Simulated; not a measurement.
# Au on Al(110), quarter in the top layer, both faces: core shifts and d bands, part 2 of 4

How do strain and neighbours shift the levels in Au on Al(110), quarter in the top layer, both faces? Spin–orbit coupling is left out of the bands throughout.

DFT, PBEsol, plane-wave PAW, default files, scalar-relativistic.

So far, work function, upper face (eV): step 2 (the clean face) 3.93.

## (3) Relaxing the atoms

System of this step: Al11Au. The cell holds 24 atoms: 2 Au and 22 Al. Cell: a = 8.080 Å, b = 5.713 Å, c = 21.142 Å, α = 90.0°, β = 90.0°, γ = 90.0°. It derives from Al. How the cell was made: overlayer; added: Au; how: quarter in the top layer, both faces. Regions: L1, 4 atoms (3 Al and 1 Au); L2, 4 atoms (4 Al); L3, 4 atoms (4 Al); mid, 4 atoms (4 Al); rest, 8 atoms (7 Al and 1 Au). Vacuum lies along c.

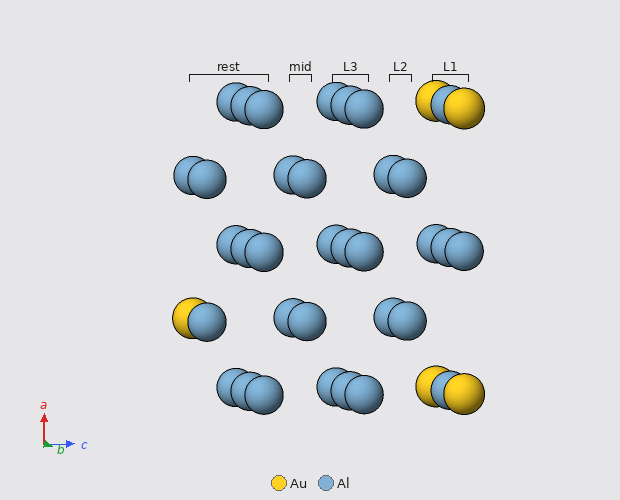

The cell of this step (gold yellow, aluminium light blue). Some periodic images of atoms are drawn too.

The cut or typed positions aren't at rest, and spectra shift with geometry, so the relaxation comes first. 8 atoms are held to stand for the bulk.

File input.yaml:

```yaml
crystal:
  lattice:
    - [8.08, 0.0, 0.0]
    - [0.0, 5.713422792, 0.0]
    - [0.0, 0.0, 21.14177849]
  atoms:
    - { symbol: Au, position: [0.0, 0.0, 0.668902027] }
    - { symbol: Al, position: [0.5, 0.0, 0.668902027] }
    - { symbol: Al, position: [0.0, 0.5, 0.668902027] }
    - { symbol: Al, position: [0.5, 0.5, 0.668902027] }
    - { symbol: Al, position: [0.25, 0.25, 0.601341216] }
    - { symbol: Al, position: [0.75, 0.25, 0.601341216] }
    - { symbol: Al, position: [0.25, 0.75, 0.601341216] }
    - { symbol: Al, position: [0.75, 0.75, 0.601341216] }
    - { symbol: Al, position: [0.0, 0.0, 0.533780405] }
    - { symbol: Al, position: [0.5, 0.0, 0.533780405] }
    - { symbol: Al, position: [0.0, 0.5, 0.533780405] }
    - { symbol: Al, position: [0.5, 0.5, 0.533780405] }
    - { symbol: Al, position: [0.25, 0.25, 0.466219595] }
    - { symbol: Al, position: [0.75, 0.25, 0.466219595] }
    - { symbol: Al, position: [0.25, 0.75, 0.466219595] }
    - { symbol: Al, position: [0.75, 0.75, 0.466219595] }
    - { symbol: Al, position: [0.0, 0.0, 0.398658784] }
    - { symbol: Al, position: [0.5, 0.0, 0.398658784] }
    - { symbol: Al, position: [0.0, 0.5, 0.398658784] }
    - { symbol: Al, position: [0.5, 0.5, 0.398658784] }
    - { symbol: Au, position: [0.25, 0.25, 0.331097973] }
    - { symbol: Al, position: [0.75, 0.25, 0.331097973] }
    - { symbol: Al, position: [0.25, 0.75, 0.331097973] }
    - { symbol: Al, position: [0.75, 0.75, 0.331097973] }
kpoints:
  mp_grid: { grid: [4, 6, 1] }
scf:
  occupations: { method: fermi_dirac, width: 0.05 }
  n_extra_bands: 18
hamiltonian:
  xc: pbesol
  pseudopotentials: { kind: paw }
output:
  forces: true
  write_potential: true
  volumetric_format: []
relax:
  f_tol: 0.03
  max_steps: 45
  constraints: [{ sites: [8, 9, 10, 11, 12, 13, 14, 15] }]
```

Started as:

```
$ dft run input.yaml --threads 4 --pin off --max-ram 12288MiB --backend cpu --events-out ev --progress --plain --runs-dir out
```

Numbers of over 12 decimals in the logs are rounded to 6 here.

Log:

```text
[...]
Crystal: 24 atoms, lattice volume = 975.999 Å³
Basis set: ecut = 420 eV, 19159 PW (Γ), exchange–correlation on 120×80×288 points (8 copies of the dense FFT grid, shifted against one another)
Bands: 70, of which v1, the nominal top of the filled ones, is band 52 counted from 1 (51 counted from 0)
Symmetry: 2 space group operations
[...]
k-points: 14 of 24
[...]
SCF iter   1: F=—  HF=-37548.863300 eV  |F-HF|=—  |Δ(HF+E_count)|=         —  Δρ=1.73e-3  dr2=1.97e-1  ethr=1.77e-3  ⟨swp⟩=9.4  Hψ=5540  notcnv=0  defer=9
[...]
SCF iter   6: F=-37548.849989 eV  HF=-37548.849989 eV  |F-HF|=1.63e-7  |Δ(HF+E_count)|=   2.95e-6  Δρ=8.57e-6  dr2=1.10e-6  ethr=8.31e-9  ⟨swp⟩=11.4  Hψ=9001  notcnv=0
SCF 1 converged in 6 iterations: F = -37548.849989 eV  dr2 = 1.10e-6
[...]
relax step   1: F+E_penalty+E_count = -37548.84998913 eV  Δ(F+E_penalty+E_count) = +0.000e0 eV  max|allowed force component| = 1.070e0 eV/Å  Δτ_max = 0.0000 Å  (6 SCF iters, dr2 threshold 2.25e-5 eV, accepted)
[...]
SCF iter   5: F=-37549.362508 eV  HF=-37549.362509 eV  |F-HF|=1.10e-6  |Δ(HF+E_count)|=   5.88e-5  Δρ=3.92e-5  dr2=2.28e-5  ethr=6.88e-8  ⟨swp⟩=12.8  Hψ=10181  notcnv=0
SCF 2 converged in 5 iterations: F = -37549.362508 eV  dr2 = 2.28e-5
relax step   2: F+E_penalty+E_count = -37549.36250755 eV  Δ(F+E_penalty+E_count) = -5.125e-1 eV  max|allowed force component| = 5.141e-1 eV/Å  Δτ_max = 0.1997 Å  (5 SCF iters, dr2 threshold 7.16e-5 eV, accepted)
[...]
SCF iter   6: F=-37549.443827 eV  HF=-37549.443827 eV  |F-HF|=2.19e-7  |Δ(HF+E_count)|=   1.18e-5  Δρ=1.44e-5  dr2=3.20e-6  ethr=1.59e-8  ⟨swp⟩=13.9  Hψ=9265  notcnv=0
SCF 3 converged in 6 iterations: F = -37549.443827 eV  dr2 = 3.20e-6
relax step   3: F+E_penalty+E_count = -37549.44382711 eV  Δ(F+E_penalty+E_count) = -8.132e-2 eV  max|allowed force component| = 3.088e-1 eV/Å  Δτ_max = 0.1742 Å  (6 SCF iters, dr2 threshold 1.65e-5 eV, accepted)
[...]
relax step   4: F+E_penalty+E_count = -37549.48915531 eV  Δ(F+E_penalty+E_count) = -4.533e-2 eV  max|allowed force component| = 2.856e-2 eV/Å  Δτ_max = 0.0619 Å  (5 SCF iters, dr2 threshold 2.20e-5 eV, accepted)
[...]
SCF iter   4: F=-37549.489157 eV  HF=-37549.489157 eV  |F-HF|=1.06e-9  |Δ(HF+E_count)|=   6.41e-8  Δρ=6.79e-7  dr2=1.08e-8  ethr=9.62e-11  ⟨swp⟩=10.7  Hψ=8317  notcnv=0
SCF 5 converged in 4 iterations: F = -37549.489157 eV  dr2 = 1.08e-8
relax step   5: F+E_penalty+E_count = -37549.48915743 eV  Δ(F+E_penalty+E_count) = -2.118e-6 eV  max|allowed force component| = 2.870e-2 eV/Å  Δτ_max = 0.0000 Å  (4 SCF iters, accepted)
NSCF: frozen V_eff on 14 k-points
[...]
SCF converged after 4 iterations
Free energy (F): -37549.489157 eV
[...]
Internal energy: -37549.416964 eV  (E = F + TS)
E sigma→0 (E₀):  -37549.453061 eV
Entropy (-TS):   -0.072193 eV (-3.008 meV/atom)
Fermi energy:    1.343421 eV
[...]
--- Forces (eV/Å), atoms counted from 1 ---
  atom   1  Au     0.00467672     0.00266512     0.02103569
  atom   2  Al    -0.00909808    -0.00682912    -0.01126004
  atom   3  Al    -0.00101204    -0.00295658    -0.01237341
  atom   4  Al    -0.00222098     0.00739126    -0.01323397
  atom   5  Al     0.00449951    -0.00520918    -0.02329128
  atom   6  Al     0.00175228    -0.00265475    -0.02870400
  atom   7  Al     0.01198812     0.00567869    -0.02212050
  atom   8  Al    -0.00245103     0.00350082    -0.01956903
  atom   9  Al    -0.02222285     0.01522436    -0.79086187
  atom  10  Al     0.01220321     0.00112674    -0.28129884
  atom  11  Al    -0.02256031    -0.00562756    -0.40160517
  atom  12  Al     0.00693304    -0.00172255    -0.34950910
  atom  13  Al     0.02222285    -0.01522436     0.79086187
  atom  14  Al    -0.01220321    -0.00112674     0.28129884
  atom  15  Al     0.02256031     0.00562756     0.40160517
  atom  16  Al    -0.00693304     0.00172255     0.34950910
  atom  17  Al    -0.00449951     0.00520918     0.02329128
  atom  18  Al    -0.00175228     0.00265475     0.02870400
  atom  19  Al    -0.01198812    -0.00567869     0.02212050
  atom  20  Al     0.00245103    -0.00350082     0.01956903
  atom  21  Au    -0.00467672    -0.00266512    -0.02103569
  atom  22  Al     0.00909808     0.00682912     0.01126004
  atom  23  Al     0.00101204     0.00295658     0.01237341
  atom  24  Al     0.00222098    -0.00739126     0.01323397
  max |Σ_I F_I| component: 3.30e-17 eV/Å
--- Band table (eV; the first three rows and the last of 14) ---
  k-point 0: bands = [... 48 lower, 0.2866, 0.3623, 1.0060, 1.0290, 1.2818, 1.3029, 1.4038, 1.5014, ... 14 higher]
  k-point 1: bands = [... 48 lower, 0.4169, 0.4927, 0.5925, 1.3960, 1.4794, 1.6251, 1.7525, 1.8467, ... 14 higher]
  k-point 2: bands = [... 48 lower, 0.8842, 0.9520, 0.9883, 1.3851, 1.6622, 1.7203, 1.9245, 1.9878, ... 14 higher]
  k-point 13: bands = [... 48 lower, 0.6788, 0.9213, 0.9885, 1.0256, 1.3680, 1.4351, 2.2567, 2.3022, ... 14 higher]
--- Relaxed structure (5 steps of the walk, 5 accepted, 0 SCFs on fresh bases) ---
  F+E_penalty+E_count = -37549.48915743 eV   max|allowed force component| = 2.870e-2 eV/Å
  atoms:
    - { symbol: Au, position: [-0.000426748, 0.00108549, 0.654100] }
    - { symbol: Al, position: [0.499805, -0.00013807, 0.662864] }
    - { symbol: Al, position: [-0.000120996, 0.500443, 0.665111] }
    - { symbol: Al, position: [0.499348, 0.500283, 0.663756] }
    - { symbol: Al, position: [0.247714, 0.252815, 0.605504] }
    - { symbol: Al, position: [0.751914, 0.253225, 0.605675] }
    - { symbol: Al, position: [0.247272, 0.747570, 0.605323] }
    - { symbol: Al, position: [0.752344, 0.747695, 0.605402] }
    - { symbol: Al, position: [0.0, 0.0, 0.533780] }
    - { symbol: Al, position: [0.5, 0.0, 0.533780] }
    - { symbol: Al, position: [0.0, 0.5, 0.533780] }
    - { symbol: Al, position: [0.5, 0.5, 0.533780] }
    - { symbol: Al, position: [0.25, 0.25, 0.466219595] }
    - { symbol: Al, position: [0.75, 0.25, 0.466219595] }
    - { symbol: Al, position: [0.25, 0.750000, 0.466219595] }
    - { symbol: Al, position: [0.75, 0.750000, 0.466219595] }
    - { symbol: Al, position: [0.00228613, -0.00281468, 0.394496] }
    - { symbol: Al, position: [0.498086, -0.00322515, 0.394325] }
    - { symbol: Al, position: [0.00272801, 0.502430, 0.394677] }
    - { symbol: Al, position: [0.497656, 0.502305, 0.394598] }
    - { symbol: Au, position: [0.250427, 0.248915, 0.345900] }
    - { symbol: Al, position: [0.750195, 0.250138, 0.337136] }
    - { symbol: Al, position: [0.250121, 0.749557, 0.334889] }
    - { symbol: Al, position: [0.750652, 0.749717, 0.336244] }
```

Run time: 81 s. Hardware: 4 threads of Arm Neoverse V2, shared host; peak memory 2.3 GiB.

The steps of the relaxation:

```tsv
step	energy less that of the first step (eV)	largest force component (eV/Å)
1	0.0000	1.0701
2	-0.5125	0.5141
3	-0.5938	0.3088
4	-0.6392	0.0286
5	-0.6392	0.0287
```

The run keeps the 2 symmetry operations that it works with, so distortions that break them were not tested.

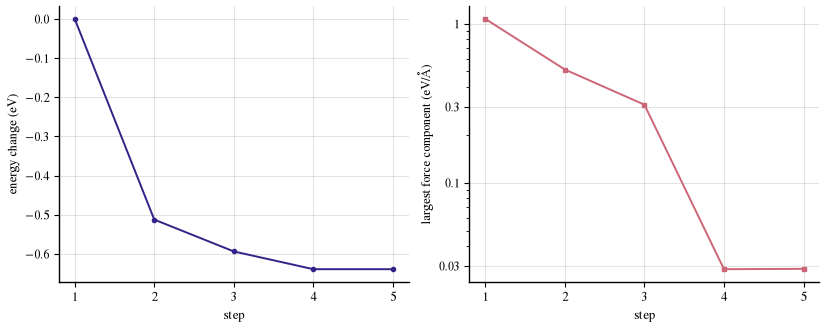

Energy and largest force along the relaxation.

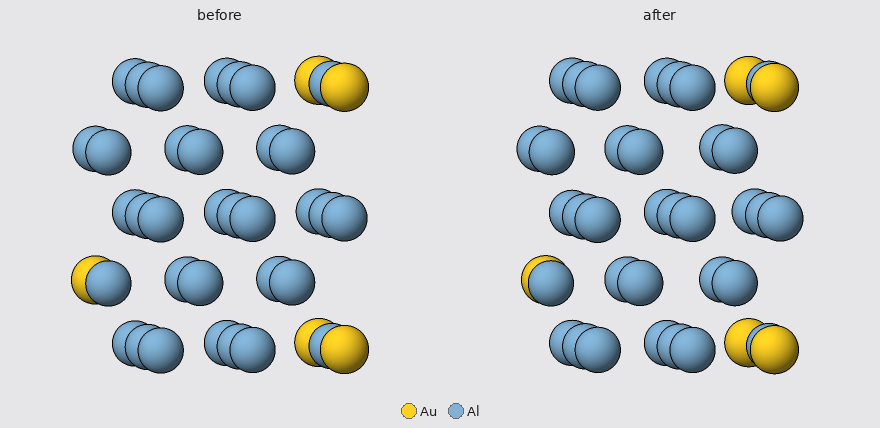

The structure before and after the relaxation, drawn at the same scale.

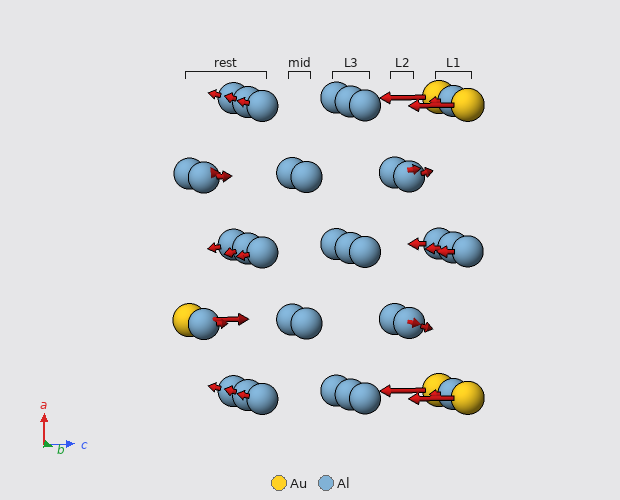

Displacements in the relaxation, exaggerated; the longest in the cell stands for 0.31 Å. Some periodic images of atoms are drawn too.

The atoms that moved most (Å):

```tsv
atom	dx	dy	dz	length
Au21	0.003	-0.006	0.313	0.313
Au1	-0.003	0.006	-0.313	0.313
Al22	0.002	0.001	0.128	0.128
Al2	-0.002	-0.001	-0.128	0.128
Al24	0.005	-0.002	0.109	0.109
Al4	-0.005	0.002	-0.109	0.109
Al6	0.015	0.018	0.092	0.095
Al18	-0.015	-0.018	-0.092	0.095
```

This step gave:

| Quantity | Value |
| --- | --- |
| free energy | -37549.4892 eV |
| energy at zero smearing | -37549.4531 eV |
| smearing term TS | 0.07219 eV |
| Fermi energy | 1.343 eV |
| symmetry operations | 2 |
| work function, upper face | 4.059 eV |
| work function, lower face | 4.059 eV |

The relaxation ends 27 meV an atom lower, with a largest force component of 0.029 eV/Å on the free atoms. For the work function, upper face, step 2 gave 3.93 eV; this run, with 24 atoms, gives 4.06 eV (+3 %).

(Part 2 of 4 ends here.)

[Logs are printed without paths, hosts, clocks, repeated set-up lines and the standing remarks that a program may print on its own settings, such as how far it seeks lower states.]

[Hosts, paths, dates, database ids (printed as entryN), source tags and the programs' standing remarks are cut or masked in the printed files.]

[Maps of the electrostatic potential energy from the program leave out the sawtooth potential of an applied field or a dipole correction, so their vacuum need not be flat; work functions include it.]
